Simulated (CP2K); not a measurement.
**C2H6Si (vinylsilane) at PBE0/TZV2P-MOLOPT-PBE0-GTH (core potential)**

Aim: the energy change on altering one bond length of C2H6Si (vinylsilane) at PBE0/TZV2P-MOLOPT-PBE0-GTH (core potential), from 2 runs. 

The results are computed with CP2K 2026.2.

### 1 The molecule

The species is C2H6Si (9 atoms), meant as a singlet with charge 0. As SMILES, `C=C[SiH3]`. The coordinates come from a PBE0-D4/def2-TZVP relaxation.

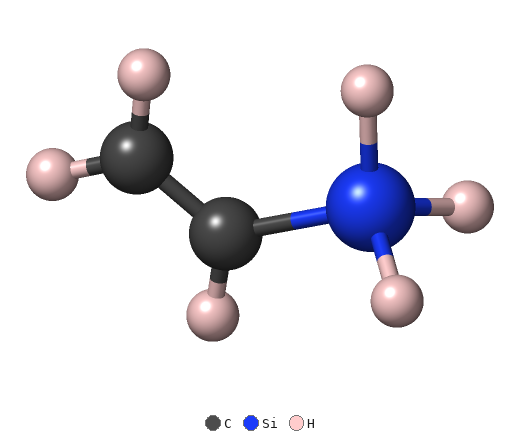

Viewed from a chosen angle; carbon dark grey, silicon blue, hydrogen pink.

### 2 A single-point energy at PBE0/TZV2P-MOLOPT-PBE0-GTH (core potential)

Input file molecule.xyz:

```xyz
9

C     -0.713700     0.870200    -1.048300
C     -0.071300     0.712500     0.105600
Si     0.560600    -0.932000     0.700100
H     -0.905700     0.033000    -1.713900
H     -1.076700     1.838600    -1.381500
H      0.089400     1.592000     0.727600
H      2.035800    -0.893900     0.893800
H      0.223400    -1.972400    -0.307300
H     -0.053200    -1.294300     2.006700
```

Input file molecule.inp:

```
&GLOBAL
  PROJECT molecule
  RUN_TYPE ENERGY
  PRINT_LEVEL MEDIUM
&END GLOBAL

&FORCE_EVAL
  METHOD Quickstep
  &DFT
    BASIS_SET_FILE_NAME BASIS_MOLOPT_UZH
    BASIS_SET_FILE_NAME BASIS_ADMM_UZH
    POTENTIAL_FILE_NAME POTENTIAL_UZH
    &QS
      METHOD GPW
      EPS_DEFAULT 1.0E-10
    &END QS
    &MGRID
      CUTOFF 400
      REL_CUTOFF 50
      NGRIDS 4
    &END MGRID
    &POISSON
      PERIODIC NONE
      POISSON_SOLVER MULTIPOLE
    &END POISSON
    &SCF
      SCF_GUESS ATOMIC
      EPS_SCF 1.0E-06
      MAX_SCF 40
      &OT
        MINIMIZER DIIS
        PRECONDITIONER FULL_ALL
      &END OT
      &OUTER_SCF
        EPS_SCF 1.0E-06
        MAX_SCF 10
      &END OUTER_SCF
    &END SCF
    &XC
      &XC_FUNCTIONAL
        &PBE
          SCALE_X 0.75
          SCALE_C 1.0
        &END PBE
      &END XC_FUNCTIONAL
      &HF
        FRACTION 0.25
        &SCREENING
          EPS_SCHWARZ 1.0E-09
        &END SCREENING
        &MEMORY
          MAX_MEMORY 1050
        &END MEMORY
      &END HF
    &END XC
    &AUXILIARY_DENSITY_MATRIX_METHOD
      ADMM_TYPE ADMMS
      EXCH_CORRECTION_FUNC PBEX
    &END AUXILIARY_DENSITY_MATRIX_METHOD
    &PRINT
      &MOMENTS
        PERIODIC F
        REFERENCE COM
        MAX_MOMENT 1
      &END MOMENTS
      &MO_CUBES
        NLUMO 5
        NHOMO -1
        WRITE_CUBE F
      &END MO_CUBES
      &HIRSHFELD OFF
      &END HIRSHFELD
    &END PRINT
  &END DFT
  &SUBSYS
    &CELL
      ABC 10.1 10.8 10.7
      PERIODIC NONE
    &END CELL
    &TOPOLOGY
      COORD_FILE_NAME molecule.xyz
      COORD_FILE_FORMAT XYZ
      &CENTER_COORDINATES
      &END CENTER_COORDINATES
    &END TOPOLOGY
    &KIND C
      BASIS_SET ORB TZV2P-MOLOPT-PBE0-GTH-q4
      BASIS_SET AUX_FIT admm-tzp-q4
      POTENTIAL GTH-PBE0-q4
    &END KIND
    &KIND Si
      BASIS_SET ORB TZV2P-MOLOPT-PBE0-GTH-q4
      BASIS_SET AUX_FIT admm-tzp-q4
      POTENTIAL GTH-PBE0-q4
    &END KIND
    &KIND H
      BASIS_SET ORB TZV2P-MOLOPT-PBE0-GTH-q1
      BASIS_SET AUX_FIT admm-tzp-q1
      POTENTIAL GTH-PBE0-q1
    &END KIND
  &END SUBSYS
&END FORCE_EVAL
```

Launch:

```console
OMP_NUM_THREADS=1 cp2k.psmp -i molecule.inp -o molecule.out
```

Output, cut to the lines that bear on the results:

```text
CP2K| version string:                                       CP2K version 2026.2
[...]
 GLOBAL| Method name                                                        CP2K
[...]
 GLOBAL| Run type                                                         ENERGY
[...]
 DFT| Spin restricted Kohn-Sham (RKS) calculation                            RKS
 DFT| Multiplicity                                                             1
[...]
 DFT| Charge                                                                   0
[...]
 FUNCTIONAL| PBE:
 QS| Method:                                                                 GPW
[...]
 QS| Density cutoff [a.u.]:                                                200.0
[...]
 QS| Relative density cutoff [a.u.]:                                        25.0
[...]
                             - Atoms:                                          9
[...]
                             - Spherical basis functions:                    171
[...]
 Number of electrons:                                                         18
[...]
     1 OT DIIS     0.15E+00    4.2     0.12525416       -16.7403073372 -1.67E+01
[...]
    27 OT DIIS     0.15E+00    3.1     0.00000088       -18.8386216436 -1.59E-10
  *** SCF run converged in    27 steps ***
[...]
  Overlap energy of the core charge distribution:               0.00000228538453
  Self energy of the core charge distribution:                -45.10029109290551
  Core Hamiltonian energy:                                     13.38719969557383
  Hartree energy:                                              19.65661766022645
  Exchange-correlation energy:                                 -5.22384838594530
  Hartree-Fock Exchange energy:                                -1.55830180590326
  Total energy:                                               -18.83862164356925
[...]
                     Mulliken Population Analysis
 #  Atom  Element  Kind  Atomic population                           Net charge
       1     C        1          4.081624                             -0.081624
       2     C        1          4.218826                             -0.218826
       3     Si       2          3.680582                              0.319418
       4     H        3          0.934068                              0.065932
       5     H        3          0.940601                              0.059399
       6     H        3          0.934086                              0.065914
       7     H        3          1.068528                             -0.068528
       8     H        3          1.072533                             -0.072533
       9     H        3          1.069153                             -0.069153
 # Total charge                             18.000000                  0.000000
[...]
  Dipole moment [Debye]
    X= -0.2816825E+00 Y=  0.6127842E+00 Z= -0.3190362E+00  Total=      0.7460788
[...]
 WARNING : did not converge in ot_eigensolver
 number of iterations          299  exceeded maximum
 current gradient / target gradient   4.9188511804560482E-004  /    1.0000000000000001E-005
[...]
 HOMO - LUMO gap [eV] :    7.532530
 ENERGY| Total FORCE_EVAL ( QS ) energy [hartree]            -18.838621643569251
[...]
```

Wall time 88 s (1 thread of Intel Xeon 6975P-C (Granite Rapids), shared host); peak memory 1.1 GiB.

### 3 The distorted shape at the same level

Input file gas.inp:

```
&GLOBAL
  PROJECT gas
  RUN_TYPE ENERGY
  PRINT_LEVEL MEDIUM
&END GLOBAL

&FORCE_EVAL
  METHOD QS
  &DFT
    BASIS_SET_FILE_NAME BASIS_MOLOPT_UZH
    BASIS_SET_FILE_NAME BASIS_ADMM_UZH
    POTENTIAL_FILE_NAME POTENTIAL_UZH
    &QS
      METHOD GPW
      EPS_DEFAULT 1.0E-10
    &END QS
    &MGRID
      CUTOFF 400
      REL_CUTOFF 50
      NGRIDS 4
    &END MGRID
    &POISSON
      PERIODIC NONE
      POISSON_SOLVER MULTIPOLE
    &END POISSON
    &SCF
      SCF_GUESS ATOMIC
      EPS_SCF 1.0E-06
      MAX_SCF 80
      ADDED_MOS 3
      &DIAGONALIZATION
        ALGORITHM STANDARD
      &END DIAGONALIZATION
      &MIXING
        METHOD DIRECT_P_MIXING
        ALPHA 0.4
      &END MIXING
    &END SCF
    &XC
      &XC_FUNCTIONAL
        &PBE
          SCALE_X 0.75
          SCALE_C 1.0
        &END PBE
      &END XC_FUNCTIONAL
      &HF
        FRACTION 0.25
        &SCREENING
          EPS_SCHWARZ 1.0E-09
        &END SCREENING
        &MEMORY
          MAX_MEMORY 1050
        &END MEMORY
      &END HF
    &END XC
    &AUXILIARY_DENSITY_MATRIX_METHOD
      ADMM_TYPE ADMMS
      EXCH_CORRECTION_FUNC PBEX
    &END AUXILIARY_DENSITY_MATRIX_METHOD
    &PRINT
      &MOMENTS
        PERIODIC F
        REFERENCE COM
        MAX_MOMENT 1
      &END MOMENTS
      &MO ON
        ENERGIES T
        OCCUPATION_NUMBERS T
        NDIGITS 6
        &EACH
          QS_SCF 0
        &END EACH
        ADD_LAST NUMERIC
      &END MO
      &HIRSHFELD OFF
      &END HIRSHFELD
    &END PRINT
  &END DFT
  &SUBSYS
    &CELL
      ABC 10.1 11.1 10.7
      PERIODIC NONE
    &END CELL
    &COORD
      C     -0.612545     1.182305    -0.746095
      C      0.029855     1.024605     0.407805
      Si     0.661755    -0.619895     1.002305
      H     -0.804545     0.345105    -1.411695
      H     -0.975545     2.150705    -1.079295
      H      0.190555     1.904105     1.029805
      H      2.136955    -0.581795     1.196005
      H      0.223400    -1.972400    -0.307300
      H      0.047955    -0.982195     2.308905
    &END COORD
    &TOPOLOGY
      &CENTER_COORDINATES
      &END CENTER_COORDINATES
    &END TOPOLOGY
    &KIND C
      BASIS_SET ORB TZV2P-MOLOPT-PBE0-GTH-q4
      BASIS_SET AUX_FIT admm-tzp-q4
      POTENTIAL GTH-PBE0-q4
    &END KIND
    &KIND Si
      BASIS_SET ORB TZV2P-MOLOPT-PBE0-GTH-q4
      BASIS_SET AUX_FIT admm-tzp-q4
      POTENTIAL GTH-PBE0-q4
    &END KIND
    &KIND H
      BASIS_SET ORB TZV2P-MOLOPT-PBE0-GTH-q1
      BASIS_SET AUX_FIT admm-tzp-q1
      POTENTIAL GTH-PBE0-q1
    &END KIND
  &END SUBSYS
&END FORCE_EVAL
```

Launch:

```console
OMP_NUM_THREADS=1 cp2k.psmp -i gas.inp > gas.out 2>&1
```

Output, cut to the lines that bear on the results:

```text
CP2K| version string:                                       CP2K version 2026.2
[...]
 GLOBAL| Method name                                                        CP2K
[...]
 GLOBAL| Run type                                                         ENERGY
[...]
 DFT| Spin restricted Kohn-Sham (RKS) calculation                            RKS
 DFT| Multiplicity                                                             1
[...]
 DFT| Charge                                                                   0
[...]
 FUNCTIONAL| PBE:
 QS| Method:                                                                 GPW
[...]
 QS| Density cutoff [a.u.]:                                                200.0
[...]
 QS| Relative density cutoff [a.u.]:                                        25.0
[...]
                             - Atoms:                                          9
[...]
                             - Spherical basis functions:                    171
[...]
 Number of electrons:                                                         18
[...]
     1 P_Mix/Diag. 0.40E+00    4.5     2.09094474       -16.6439875355 -1.66E+01
[...]
    16 DIIS/Diag.  0.53E-06    3.0     0.00000046       -18.8015859343 -1.44E-12
  *** SCF run converged in    16 steps ***
[...]
  Overlap energy of the core charge distribution:               0.00000227240634
  Self energy of the core charge distribution:                -45.10029109290551
  Core Hamiltonian energy:                                     13.20046001885586
  Hartree energy:                                              19.79970425842227
  Exchange-correlation energy:                                 -5.16513349058981
  Hartree-Fock Exchange energy:                                -1.53632790044492
  Total energy:                                               -18.80158593425576
[...]
  Dipole moment [Debye]
    X= -0.1820675E+00 Y=  0.1184219E+01 Z=  0.6928800E-01  Total=      1.2001352
 ENERGY| Total FORCE_EVAL ( QS ) energy [hartree]            -18.801585934255762
[...]
```

Run time: 54 s. Hardware: 1 thread of Intel Xeon 6975P-C (Granite Rapids), shared host; peak memory 1.1 GiB.

### 4 Summary of results

At PBE0/TZV2P-MOLOPT-PBE0-GTH (core potential):

```
                                                          quantity         value
                                         first shape: total energy  -18.83862 Eh
                                        first shape: dipole moment        0.75 D
                                          first shape: HOMO energy      -7.99 eV
                                          first shape: LUMO energy      -0.46 eV
                                        first shape: HOMO–LUMO gap       7.53 eV
                                     distorted shape: total energy  -18.80159 Eh
                                    distorted shape: dipole moment        1.20 D
                                      distorted shape: HOMO energy      -8.11 eV
                                      distorted shape: LUMO energy      -0.57 eV
                                    distorted shape: HOMO–LUMO gap       7.54 eV
energy change with the Si3–H8 bond stretched from 1.487 to 1.933 Å      1.008 eV
```

With the Si3–H8 bond stretched from 1.487 to 1.933 Å the energy rises by 1.01 eV (23 kcal/mol).
